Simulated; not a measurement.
Run report: SiCl$_{2}$F, phonon calculation

System: SiCl$_{2}$F, multiplicity 2, SMILES F[Si](Cl)Cl.
Method: UHF/def2-SVP.

Figures and captions count atoms from 1; the log counts them from 0 in places.

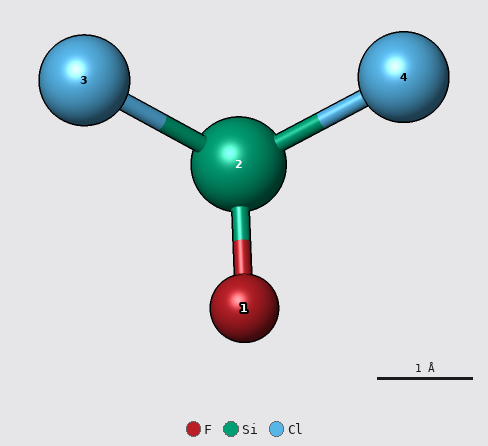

Fig. 1: The structure (ball-and-stick view, seen at a tilt; atoms are numbered from 1 in the order of the input).

## Input
```yaml
crystal:
  periodic: [false, false, false]
  atoms:
    - { symbol: F, position_ang: [1.225345, -0.407731, 0.92103] }
    - { symbol: Si, position_ang: [0.108279, -0.437274, -0.221583] }
    - { symbol: Cl, position_ang: [-1.720927, -0.371137, 0.701336] }
    - { symbol: Cl, position_ang: [0.387303, 1.216133, -1.400793] }
magnetization:
  spin_polarized: true
  initial_magnetization: 1
basis:
  gaussian: { orbitals: def2-SVP }
hamiltonian:
  xc: hf
phonons: {}
```

Run on 1 thread of Arm Neoverse V1, 112 GiB of memory available, shared host.

Launch command:
```bash
dft run input.yaml --threads 1 --pin off --max-ram 2560MiB --backend cpu --events-out ev --progress --plain --runs-dir out
```

## What the program printed
```
Engine: dft, aarch64-unknown-linux-gnu
Functional definition: HF
  exchange = exact_x
  correlation = 0
656 factors; integrals over basis functions are off by at most 5.0e-4 eV
mean field evaluation 1: about -35563.9287 eV, gradient 2.0e1 eV
mean field evaluation 2: about -35563.9428 eV, gradient 2.0e1 eV
mean field evaluation 4: about -35565.9764 eV, gradient 2.0e0 eV
mean field evaluation 8: about -35566.0425 eV, gradient 1.2e-1 eV
mean field -35566.04284093 eV, -1307.0279668745 hartree, gradient 6.6e-5 eV, S^2 0.754025; 0 other end points of the search recorded, 0 dependent functions left out
the calculation of the forces begins
reference -35566.04284093 eV, -1307.0279668745 hartree; 29, 28 occupied and 39, 40 virtual orbitals, 656 factors
these checks for a lower state are left out or cut short: stability, starts, cluster_reference, orbital_swaps, neighbouring_geometries, increment
656 factors; integrals over basis functions are off by at most 5.0e-4 eV
mean field evaluation 16: about -35566.0427 eV, gradient 4.0e-5 eV
mean field -35566.04272278 eV, -1307.0279625327 hartree, gradient 4.5e-6 eV, S^2 0.754032; 0 other end points of the search recorded, 0 dependent functions left out
the calculation of the forces begins
reference -35566.04272278 eV, -1307.0279625327 hartree; 29, 28 occupied and 39, 40 virtual orbitals, 656 factors
these checks for a lower state are left out or cut short: stability, starts, cluster_reference, orbital_swaps, neighbouring_geometries, increment
656 factors; integrals over basis functions are off by at most 5.0e-4 eV
mean field -35566.04272116 eV, -1307.0279624731 hartree, gradient 4.5e-6 eV, S^2 0.754018; 0 other end points of the search recorded, 0 dependent functions left out
the calculation of the forces begins
reference -35566.04272116 eV, -1307.0279624731 hartree; 29, 28 occupied and 39, 40 virtual orbitals, 656 factors
these checks for a lower state are left out or cut short: stability, starts, cluster_reference, orbital_swaps, neighbouring_geometries, increment
656 factors; integrals over basis functions are off by at most 5.0e-4 eV
mean field evaluation 32: about -35566.0428 eV, gradient 1.2e-6 eV
mean field -35566.04283736 eV, -1307.0279667432 hartree, gradient 1.3e-6 eV, S^2 0.754024; 0 other end points of the search recorded, 0 dependent functions left out
the calculation of the forces begins
reference -35566.04283736 eV, -1307.0279667432 hartree; 29, 28 occupied and 39, 40 virtual orbitals, 656 factors
these checks for a lower state are left out or cut short: stability, starts, cluster_reference, orbital_swaps, neighbouring_geometries, increment
656 factors; integrals over basis functions are off by at most 5.0e-4 eV
mean field -35566.04282999 eV, -1307.0279664725 hartree, gradient 1.2e-6 eV, S^2 0.754027; 0 other end points of the search recorded, 0 dependent functions left out
the calculation of the forces begins
reference -35566.04282999 eV, -1307.0279664725 hartree; 29, 28 occupied and 39, 40 virtual orbitals, 656 factors
these checks for a lower state are left out or cut short: stability, starts, cluster_reference, orbital_swaps, neighbouring_geometries, increment
656 factors; integrals over basis functions are off by at most 5.0e-4 eV
mean field -35566.04271560 eV, -1307.0279622686 hartree, gradient 4.8e-6 eV, S^2 0.754027; 0 other end points of the search recorded, 0 dependent functions left out
the calculation of the forces begins
reference -35566.04271560 eV, -1307.0279622686 hartree; 29, 28 occupied and 39, 40 virtual orbitals, 656 factors
these checks for a lower state are left out or cut short: stability, starts, cluster_reference, orbital_swaps, neighbouring_geometries, increment
656 factors; integrals over basis functions are off by at most 5.0e-4 eV
mean field -35566.04270098 eV, -1307.0279617314 hartree, gradient 4.6e-6 eV, S^2 0.754024; 0 other end points of the search recorded, 0 dependent functions left out
the calculation of the forces begins
reference -35566.04270098 eV, -1307.0279617314 hartree; 29, 28 occupied and 39, 40 virtual orbitals, 656 factors
these checks for a lower state are left out or cut short: stability, starts, cluster_reference, orbital_swaps, neighbouring_geometries, increment
656 factors; integrals over basis functions are off by at most 5.0e-4 eV
mean field -35566.04276765 eV, -1307.0279641814 hartree, gradient 5.0e-6 eV, S^2 0.754040; 0 other end points of the search recorded, 0 dependent functions left out
the calculation of the forces begins
reference -35566.04276765 eV, -1307.0279641814 hartree; 29, 28 occupied and 39, 40 virtual orbitals, 656 factors
these checks for a lower state are left out or cut short: stability, starts, cluster_reference, orbital_swaps, neighbouring_geometries, increment
656 factors; integrals over basis functions are off by at most 5.0e-4 eV
mean field evaluation 64: about -35566.0428 eV, gradient 2.3e-6 eV
mean field -35566.04277559 eV, -1307.0279644734 hartree, gradient 4.8e-6 eV, S^2 0.754011; 0 other end points of the search recorded, 0 dependent functions left out
the calculation of the forces begins
reference -35566.04277559 eV, -1307.0279644734 hartree; 29, 28 occupied and 39, 40 virtual orbitals, 656 factors
these checks for a lower state are left out or cut short: stability, starts, cluster_reference, orbital_swaps, neighbouring_geometries, increment
656 factors; integrals over basis functions are off by at most 5.0e-4 eV
mean field -35566.04279092 eV, -1307.0279650367 hartree, gradient 3.9e-6 eV, S^2 0.754009; 0 other end points of the search recorded, 0 dependent functions left out
the calculation of the forces begins
reference -35566.04279092 eV, -1307.0279650367 hartree; 29, 28 occupied and 39, 40 virtual orbitals, 656 factors
these checks for a lower state are left out or cut short: stability, starts, cluster_reference, orbital_swaps, neighbouring_geometries, increment
656 factors; integrals over basis functions are off by at most 5.0e-4 eV
mean field -35566.04278776 eV, -1307.0279649204 hartree, gradient 3.9e-6 eV, S^2 0.754042; 0 other end points of the search recorded, 0 dependent functions left out
the calculation of the forces begins
reference -35566.04278776 eV, -1307.0279649204 hartree; 29, 28 occupied and 39, 40 virtual orbitals, 656 factors
these checks for a lower state are left out or cut short: stability, starts, cluster_reference, orbital_swaps, neighbouring_geometries, increment
656 factors; integrals over basis functions are off by at most 5.0e-4 eV
mean field -35566.04284016 eV, -1307.0279668462 hartree, gradient 2.1e-6 eV, S^2 0.754026; 0 other end points of the search recorded, 0 dependent functions left out
the calculation of the forces begins
reference -35566.04284016 eV, -1307.0279668462 hartree; 29, 28 occupied and 39, 40 virtual orbitals, 656 factors
these checks for a lower state are left out or cut short: stability, starts, cluster_reference, orbital_swaps, neighbouring_geometries, increment
656 factors; integrals over basis functions are off by at most 5.0e-4 eV
mean field -35566.04283397 eV, -1307.0279666188 hartree, gradient 1.7e-6 eV, S^2 0.754025; 0 other end points of the search recorded, 0 dependent functions left out
the calculation of the forces begins
reference -35566.04283397 eV, -1307.0279666188 hartree; 29, 28 occupied and 39, 40 virtual orbitals, 656 factors
these checks for a lower state are left out or cut short: stability, starts, cluster_reference, orbital_swaps, neighbouring_geometries, increment
656 factors; integrals over basis functions are off by at most 5.0e-4 eV
mean field -35566.04281759 eV, -1307.0279660168 hartree, gradient 2.2e-6 eV, S^2 0.754035; 0 other end points of the search recorded, 0 dependent functions left out
the calculation of the forces begins
reference -35566.04281759 eV, -1307.0279660168 hartree; 29, 28 occupied and 39, 40 virtual orbitals, 656 factors
these checks for a lower state are left out or cut short: stability, starts, cluster_reference, orbital_swaps, neighbouring_geometries, increment
656 factors; integrals over basis functions are off by at most 5.0e-4 eV
mean field evaluation 96: about -35566.0234 eV, gradient 2.0e-1 eV
mean field -35566.04283253 eV, -1307.0279665657 hartree, gradient 2.2e-6 eV, S^2 0.754015; 0 other end points of the search recorded, 0 dependent functions left out
the calculation of the forces begins
reference -35566.04283253 eV, -1307.0279665657 hartree; 29, 28 occupied and 39, 40 virtual orbitals, 656 factors
Total energy: -35566.04284093 eV, -1307.0279668745 hartree
Atom 0 at     1.225345    -0.407731     0.921030 Å, force     0.000774    -0.001839    -0.000612 eV/Å
Atom 1 at     0.108279    -0.437274    -0.221583 Å, force     0.001437     0.002066     0.003002 eV/Å
Atom 2 at    -1.720927    -0.371137     0.701336 Å, force     0.000691     0.001239    -0.002986 eV/Å
Atom 3 at     0.387303     1.216133    -1.400793 Å, force    -0.002902    -0.001466     0.000597 eV/Å
Dipole moment:    -0.034880    -0.221849    -0.202494 e Å
Vibrations: 181.77 250.67 310.51 542.94 632.85 956.25 cm⁻¹, zero-point energy 0.178226 eV
```

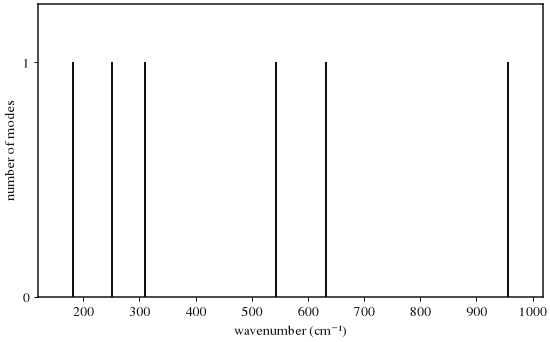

Fig. 2: Harmonic vibrational wavenumbers from the force constants; neighbouring modes closer than 4 cm⁻¹ are counted in one stick. 6 modes from 182 to 956 cm⁻¹, none imaginary.

## Key numbers

- outcome: converged
- total energy: −35566.0428 eV
- mean-field energy: −35566.0428 eV
- ⟨S²⟩: 0.754
- largest force (length of the vector): 0.004 eV/Å
- wall time: 12 s
- peak memory: 0.14 GiB
